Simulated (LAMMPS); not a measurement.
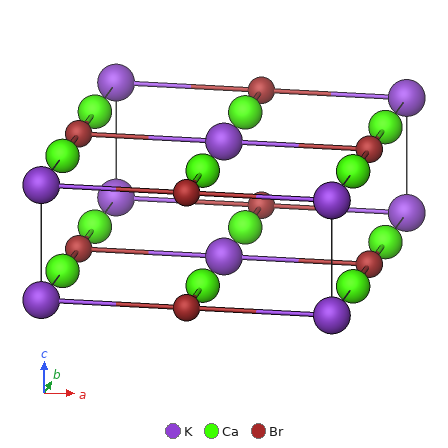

System: KCa₂Br, space group Cmmm (No. 65) (cell built by us, not taken from a database). The picture shows the conventional cell.

The given structure:
```xyz
4
Lattice="3.8016 -4.9761 0.0000 3.8016 4.9761 0.0000 0.0000 0.0000 3.0652" Properties=species:S:1:pos:R:3 pbc="T T T"
K     0.0000    0.0000    0.0000
Ca    3.8016   -2.1476    0.0000
Ca    3.8016    2.1476    0.0000
Br    3.8016    0.0000    0.0000
```

Computed with LAMMPS 22 Jul 2025 update 4: interatomic potential or force field; energies at scaled volumes of the given cell, shape and fractions fixed unless a setting frees them, counted from the fit's minimum, third-order Birch-Murnaghan fit.

- method: UFF
- potentials: UFF

Describe the result: the energy and pressure against volume. The volume takes the values 27.25, 27.83, 28.41, 28.99, 29.57, 30.15, 30.73 Å³/atom.

A third-order Birch–Murnaghan fit gives V0 = 29.54 Å³/atom, B0 = 38.3 GPa and B′ = 3.1. The energy is 23.59 meV/atom at volume 27.25 Å³/atom and 5.49 meV/atom at 30.73 Å³/atom; the lowest computed point is at volume 29.57 Å³/atom (0.02 meV/atom). The pressure falls from 3.49 GPa at volume 27.25 Å³/atom to −1.44 GPa at 30.73 Å³/atom, and changes sign near 29.54 Å³/atom.

```tsv
volume (Å³/atom)	energy (meV/atom)	pressure (GPa)
27.25	23.59	3.49
27.83	12.77	2.50
28.41	5.39	1.58
28.99	1.24	0.74
29.57	0.02	-0.04
30.15	1.47	-0.77
30.73	5.49	-1.44
```

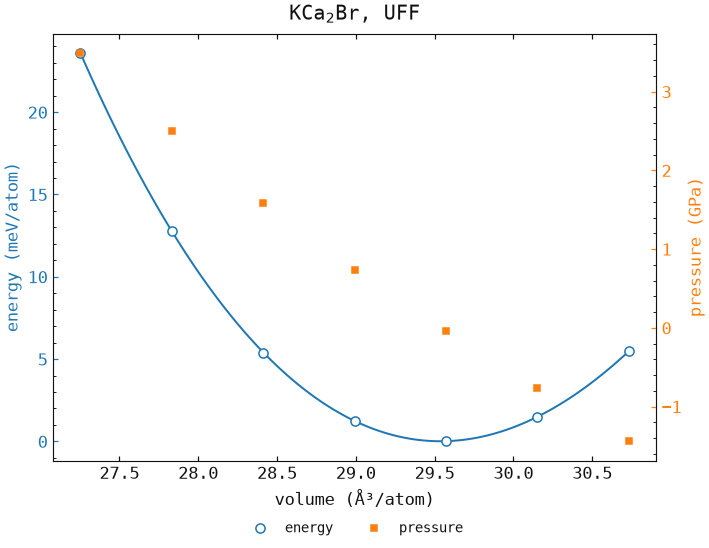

Limits of the calculation: UFF without charges types by coordination; the method fails on this cell; shape and atomic fractions are frozen while scaling, which makes layered, chain and framework solids too stiff.

The LAMMPS run behind this took 0.13 s of wall time on one thread of Arm Neoverse V1. Command: `lmp -in in.lammps -log none -nocite`. The host was shared, so the time is rough.
